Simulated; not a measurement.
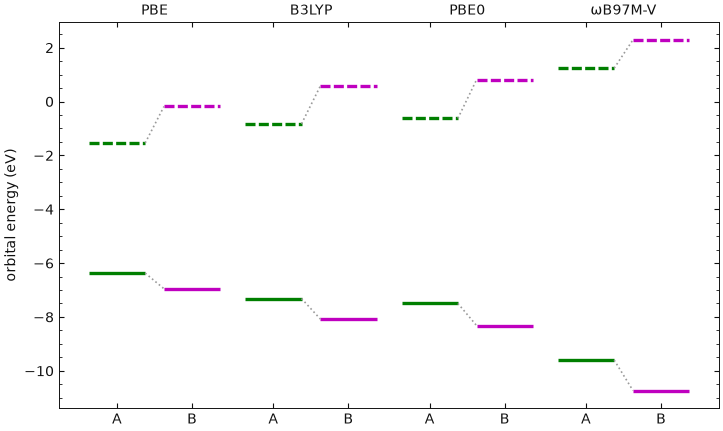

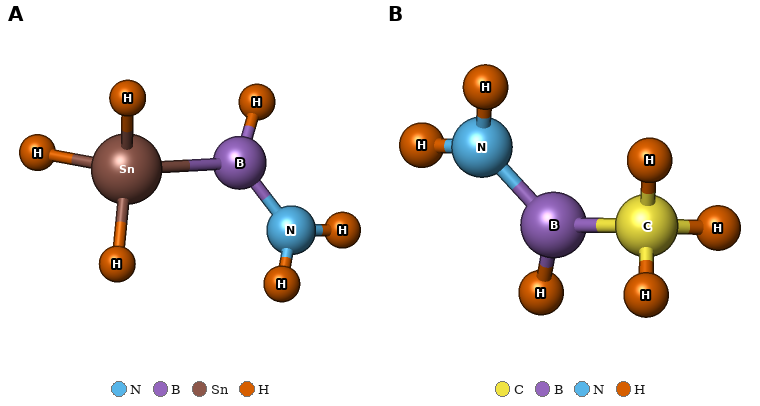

One change: A, BSnNH₆ (SMILES N[BH][SnH3]), becomes B, CH₆BN (SMILES CBN). SnH₃ on B is replaced by CH₃. HOMO (solid) and LUMO (dashed) computed in def2-TZVPP at PBE0-D4/def2-TZVP geometries, both minima by their frequencies, gas phase. Empty levels above zero depend strongly on the basis.

Q: What does the change do to HOMO and LUMO?

A: PBE: the HOMO falls by 0.58 eV, the LUMO rises by 1.35 eV, and the separation goes from 4.83 to 6.77 eV. B3LYP: the HOMO falls by 0.76 eV, the LUMO rises by 1.40 eV, and the separation goes from 6.49 to 8.65 eV. PBE0: the HOMO falls by 0.83 eV, the LUMO rises by 1.44 eV, and the separation goes from 6.87 to 9.14 eV. ωB97M-V: the HOMO falls by 1.13 eV, the LUMO rises by 1.05 eV, and the separation goes from 10.84 to 13.02 eV.

Q: Do the functionals agree on the effect?

A: They agree on the direction for both levels; the HOMO shift lies between −1.13 and −0.58 eV and the LUMO shift between 1.05 and 1.44 eV, while the separations themselves differ by up to 6.3 eV between functionals.

Note: core potentials past krypton; spin-orbit coupling is left out, and with Sn it can shift these values.
